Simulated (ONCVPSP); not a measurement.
**Mg, ONCV: a sweep of the debl of the p channel**

Aim: generate and test one potential in full, then change the debl of the p channel and see what happens to hardness, ghosts and transferability.

The numbers are computed with ONCVPSP 4.0.1 (Wu-Cohen, scalar-relativistic, spin-unpolarised reference atom).

1 further run of the same task is left out (set aside as unsound or not needed).

### 1 Starting point

Typed settings, in words:

| Item | Value |
| --- | --- |
| element | magnesium (Mg, Z = 12) |
| type | optimised norm-conserving Vanderbilt (ONCV) |
| frozen core | [Ne] |
| valence charge | 2 |
| reference configuration | 3s1 (charge +1) |
| partial waves | 3s: rc 2.10 bohr, ncon 4, nbas 7, qcut 3.3 1/bohr, 2 projectors, debl 2.9 Ha; p scattering state at 0.38 Ha: rc 2.20 bohr, ncon 4, nbas 8, qcut 3.8 1/bohr, 3 projectors, debl 3.6 Ha; d scattering state at 0.42 Ha: rc 2.25 bohr, ncon 4, nbas 7, qcut 4.7 1/bohr, 3 projectors, debl 2.5 Ha |
| local potential | polynomial inside 1.40 bohr (lpopt 5, dvloc0 0 Ha) |
| core correction | Teter function, fcfact 3, rcfact 1.75 |

An earlier all-electron run gives the scale for the radii.

All-electron outer shells of the reference configuration (Wu-Cohen, scalar-relativistic, ld1.x):

| shell | level (eV) | outermost node (bohr) | outermost maximum (bohr) |
| --- | --- | --- | --- |
| 2p | -55.73 | – | 0.48 |
| 3s | -11.29 | 0.90 | 2.41 |
| 3p | -7.00 | 0.94 | 2.94 |

### 2 The first potential

Mg.dat

```
# ATOM AND REFERENCE CONFIGURATION
# atsym  z   nc   nv     iexc    psfile
  Mg 12.00    3    1  -118130      upf
#
#   n    l    f
    1    0    2.00
    2    0    2.00
    2    1    6.00
    3    0    1.00
#
# PSEUDOPOTENTIAL AND OPTIMIZATION
# lmax
    2
#
#   l,   rc,      ep,       ncon, nbas, qcut
    0    2.10    0.00    4    7    3.30
    1    2.20    0.38    4    8    3.80
    2    2.25    0.42    4    7    4.70
#
# LOCAL POTENTIAL
# lloc, lpopt,  rc(5),   dvloc0
    4    5    1.40    0.00
#
# VANDERBILT-KLEINMAN-BYLANDER PROJECTORs
# l, nproj, debl
    0    2    2.90
    1    3    3.60
    2    3    2.50
#
# MODEL CORE CHARGE
# icmod, fcfact, rcfact
    3    3.00    1.75
#
# LOG DERIVATIVE ANALYSIS
# epsh1, epsh2, depsh
   -2.00    5.00    0.02
#
# OUTPUT GRID
# rlmax, drl
    6.00    0.01
#
# TEST CONFIGURATIONS
# ncnf
    4
# nvcnf
#   n    l    f
    1
    3    0    2.00
#
    1
    3    0    1.50
#
    2
    3    0    1.00
    3    1    1.00
#
    2
    3    0    0.00
    3    1    1.00
#
```

Run with:

```sh
oncvpsp.x < Mg.dat > Mg.out
```

The output, Mg.out (without the consistency checks and plot data):

```text
ONCVPSP  (Optimized Norm-Conservinng Vanderbilt PSeudopotential)
scalar-relativistic version 4.0.1

#   n    l    f        energy (Ha)
    1    0    2.00    -4.6589158E+01
    2    0    2.00    -3.2621176E+00
    2    1    6.00    -2.0481413E+00
    3    0    1.00    -4.1482293E-01

Reference configufation results
  iterations    28
  all-electron total energy (Ha)   -1.99792236D+02

Begin loop to  construct optimized pseudo wave functions
and semi-local pseudopoentials for all angular momenta

   Wellstate for l =  0  n =  5
     eigenvalue =   2.4852
     asymptotic potential =   2.9852
     half-point radius =  3.4803

Calculating optimized projector #   1

 for l=   0

    Fraction of norm inside rc  0.268638
    Optimizing pswf for qcut=   3.29 a_B^-1,  ecut=   5.42 Ha
    Residual kinetic energy error=  1.80D-04 Ha

    Energy error per electron        Cutoff
         Ha          eV             Ha
         0.01000     0.27211        2.36
         0.00100     0.02721        4.13
         0.00010     0.00272        6.05
         0.00001     0.00027       19.98

Calculating optimized projector #   2

 for l=   0

    Fraction of norm inside rc  0.128004
    Optimizing pswf for qcut=   3.29 a_B^-1,  ecut=   5.42 Ha
    Residual kinetic energy error=  4.98D-02 Ha

    Energy error per electron        Cutoff
         Ha          eV             Ha
         0.01000     0.27211        7.28
         0.00100     0.02721       12.60
         0.00010     0.00272       26.16
         0.00001     0.00027       31.18

WARNING wellstate: moderately localized bound state found for n= 3 l=  1
WARNING scattering state with energy  0.05000000
WARNING will be used for the first projector

   Wellstate for l =  1  n =  4
     eigenvalue =   0.0500
     asymptotic potential =   0.5500
     half-point radius =  9.1220

   Wellstate for l =  1  n =  6
     eigenvalue =   3.6500
     asymptotic potential =   4.1500
     half-point radius =  3.9786

   Wellstate for l =  1  n =  7
     eigenvalue =   7.2500
     asymptotic potential =   7.7500
     half-point radius =  3.5528

Calculating optimized projector #   1

 for l=   1

    Fraction of norm inside rc  0.112770
    Optimizing pswf for qcut=   3.80 a_B^-1,  ecut=   7.23 Ha
    Residual kinetic energy error=  2.55D-06 Ha

    Energy error per electron        Cutoff
         Ha          eV             Ha
         0.01000     0.27211        1.12
         0.00100     0.02721        1.71
         0.00010     0.00272        4.00
         0.00001     0.00027        5.59

Calculating optimized projector #   2

 for l=   1

    Fraction of norm inside rc  0.128913
    Optimizing pswf for qcut=   3.80 a_B^-1,  ecut=   7.23 Ha
    Residual kinetic energy error=  1.79D-02 Ha

    Energy error per electron        Cutoff
         Ha          eV             Ha
         0.01000     0.27211        8.08
         0.00100     0.02721       13.86
         0.00010     0.00272       38.89
         0.00001     0.00027       51.15

Calculating optimized projector #   3

 for l=   1

    Fraction of norm inside rc  0.108679
    Optimizing pswf for qcut=   3.80 a_B^-1,  ecut=   7.23 Ha
    Residual kinetic energy error=  3.76D-01 Ha

    Energy error per electron        Cutoff
         Ha          eV             Ha
         0.01000     0.27211       15.23
         0.00100     0.02721       53.52
         0.00010     0.00272       72.85
         0.00001     0.00027       91.63

   Wellstate for l =  2  n =  4
     eigenvalue =   0.4200
     asymptotic potential =   0.9200
     half-point radius =  6.1370

   Wellstate for l =  2  n =  6
     eigenvalue =   2.9200
     asymptotic potential =   3.4200
     half-point radius =  4.4930

   Wellstate for l =  2  n =  7
     eigenvalue =   5.4200
     asymptotic potential =   5.9200
     half-point radius =  4.0330

Calculating optimized projector #   1

 for l=   2

    Fraction of norm inside rc  0.195398
    Optimizing pswf for qcut=   4.70 a_B^-1,  ecut=  11.03 Ha
    Residual kinetic energy error=  1.03D-04 Ha

    Energy error per electron        Cutoff
         Ha          eV             Ha
         0.01000     0.27211        4.88
         0.00100     0.02721        8.31
         0.00010     0.00272       11.46
         0.00001     0.00027       29.88

Calculating optimized projector #   2

 for l=   2

    Fraction of norm inside rc  0.146912
    Optimizing pswf for qcut=   4.70 a_B^-1,  ecut=  11.03 Ha
    Residual kinetic energy error=  1.08D-02 Ha

    Energy error per electron        Cutoff
         Ha          eV             Ha
         0.01000     0.27211       11.13
         0.00100     0.02721       24.34
         0.00010     0.00272       43.16
         0.00001     0.00027       48.84

Calculating optimized projector #   3

 for l=   2

    Fraction of norm inside rc  0.130857
    Optimizing pswf for qcut=   4.70 a_B^-1,  ecut=  11.03 Ha
    Residual kinetic energy error=  6.96D-02 Ha

    Energy error per electron        Cutoff
         Ha          eV             Ha
         0.01000     0.27211       14.91
         0.00100     0.02721       24.86
         0.00010     0.00272       39.40
         0.00001     0.00027       50.47

Construct Vanderbilt / Kleinmman-Bylander projectors

B matrix Hermiticity error, ll=   0
   1   2   -8.3386E-05

  Orthonormal projector coefficients  5.0195E+00  5.8313E-01

B matrix Hermiticity error, ll=   1
   1   2   -4.2327E-05
   1   3    4.0689E-06
   2   3    1.3973E-04

  Orthonormal projector coefficients  4.3572E+00  1.7382E+00  3.5469E-01

B matrix Hermiticity error, ll=   2
   1   2   -1.9097E-05
   1   3   -3.8906E-05
   2   3    7.5443E-05

  Orthonormal projector coefficients -4.6518E+00 -1.4684E+00 -4.0955E-01

Model core correction analysis
  based on d2Exc/dn_idn_j

d2excae - all-electron derivatives

   -7.125476D-02

d2excps - pseudofunction derivatives with no core correction

   -7.326592D-02

rms 2nd derivative error    2.011164E-03

rmatch, rhocmatch    1.7758    0.1029

Teter function model core charge with specified parameters

d2excps - pseudofunction derivatives with core correction

   -5.472070D-02

rms 2nd derivative error    1.653406E-02

Pseudoatom total energy   -0.549635

Diagnostic tests using Vanderbilt-Kleinman-Bylander pseudopotentials
  1 or more projectors used as specified by nproj input data

   l    rcore       rmatch      e in        delta e   norm test  slope test

   0   2.1121845   2.1763150  -0.4148229  -0.0000003   1.0000099   1.0000018
   0   2.1121845   2.1763150   2.4851771   0.0000230   1.0001966   1.0001966

   1   2.2025091   2.2693820   0.0500000   0.0000023   1.0000454   1.0000454
   1   2.2025091   2.2693820   3.6500000   0.0000663   1.0001425   1.0001425
   1   2.2025091   2.2693820   7.2500000   0.0000376   1.0002371   1.0002371

   2   2.2558469   2.3243393   0.4200000   0.0000035   1.0000261   1.0000261
   2   2.2558469   2.3243393   2.9200000   0.0000410   1.0000781   1.0000782
   2   2.2558469   2.3243393   5.4200000  -0.0000094   1.0003421   1.0003421

 Testing for bound ghosts
   n   l    E NL Schr. Eq   E Basis Diag.   E Cutoff

   1   0       -0.414823       -0.408614     41.71

   2   1       -0.257608       -0.241234     81.15

       2                       -0.039069     67.53  WARNING - GHOST(-)

 Testing for highly-localized positive-energy ghosts
       l    <radius>/rc     E Basis Diag.   E Cutoff

       0        0.564831        3.678111     41.71  WARNING - GHOST(+)

Test configuration 0

   n   l     f        eae           eps        diff
   1   0  2.0000  -46.58915837
   2   0  2.0000   -3.26211760
   2   1  6.0000   -2.04814132
   3   0  1.0000   -0.41482293   -0.41482328   -3.46D-07

    Total energies and differences
      AE_ref= -1.99792236D+02  AE_tst= -1.99792236D+02  dif=  0.00D+00
      PS_ref= -5.49634873D-01  PS_tst= -5.49634873D-01  dif=  0.00D+00
      PSP excitation error=  0.00D+00

Test configuration 1

   n   l     f        eae           eps        diff
   1   0  2.0000  -46.25028197
   2   0  2.0000   -2.92820307
   2   1  6.0000   -1.71469298
   3   0  2.0000   -0.17201227   -0.16884744    3.16D-03

    Total energies and differences
      AE_ref= -1.99792236D+02  AE_tst= -2.00083219D+02  dif= -2.91D-01
      PS_ref= -5.49634873D-01  PS_tst= -8.38012248D-01  dif= -2.88D-01
      PSP excitation error= -2.61D-03

Test configuration 2

   n   l     f        eae           eps        diff
   1   0  2.0000  -46.40915445
   2   0  2.0000   -3.08516792
   2   1  6.0000   -1.87146632
   3   0  1.5000   -0.28975541   -0.28664531    3.11D-03

    Total energies and differences
      AE_ref= -1.99792236D+02  AE_tst= -1.99968194D+02  dif= -1.76D-01
      PS_ref= -5.49634873D-01  PS_tst= -7.24633297D-01  dif= -1.75D-01
      PSP excitation error= -9.59D-04

Test configuration 3

   n   l     f        eae           eps        diff
   1   0  2.0000  -46.32827087
   2   0  2.0000   -3.00499685
   2   1  6.0000   -1.79086440
   3   0  1.0000   -0.20606080   -0.20448899    1.57D-03
   3   1  1.0000   -0.07519671   -0.07440770    7.89D-04

    Total energies and differences
      AE_ref= -1.99792236D+02  AE_tst= -1.99955433D+02  dif= -1.63D-01
      PS_ref= -5.49634873D-01  PS_tst= -7.11692131D-01  dif= -1.62D-01
      PSP excitation error= -1.14D-03

Test configuration 4

   n   l     f        eae           eps        diff
   1   0  2.0000  -46.65804535
   2   0  2.0000   -3.33024174
   2   1  6.0000   -2.11542601
   3   1  1.0000   -0.28395925   -0.28494385   -9.85D-04

    Total energies and differences
      AE_ref= -1.99792236D+02  AE_tst= -1.99634827D+02  dif=  1.57D-01
      PS_ref= -5.49634873D-01  PS_tst= -3.90997774D-01  dif=  1.59D-01
      PSP excitation error= -1.23D-03
```

Wall time 5.4 s (1 thread, shared host).

The projector energies used in the p channel were 0.050, 3.650, 7.250 Ha; the program set a typed value aside.

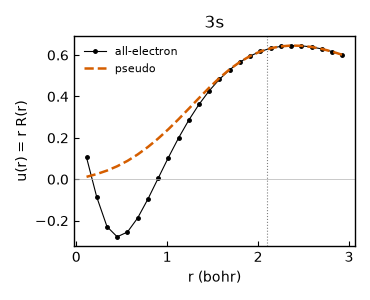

All-electron and pseudo partial waves (3s), with the matching radii dotted. The curves join 26 sampled radii.

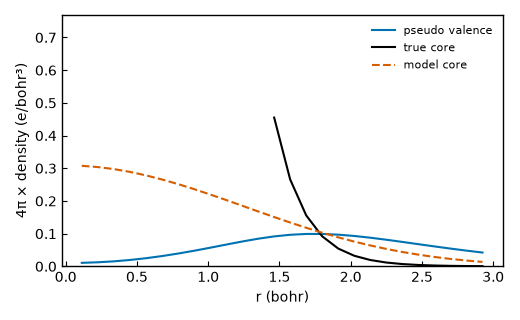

Valence density, true core and model core. The true core is left out near the nucleus, where the program caps it.

### 3 Transferability, from the output's test configurations

The tests as a table, with energies relative to 3s1.

```tsv
valence configuration	charge	ΔE all-electron (eV)	error AE − PS (meV)
3s2	0	-7.918	-71
3s1.5	+0.5	-4.788	-26
3s1 3p1	0	-4.441	-31
3s0 3p1	+1	4.283	-33
```

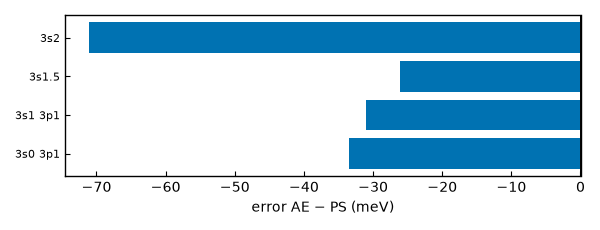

Error of the potential in each test configuration.

(Part 1 of 3 ends here.)
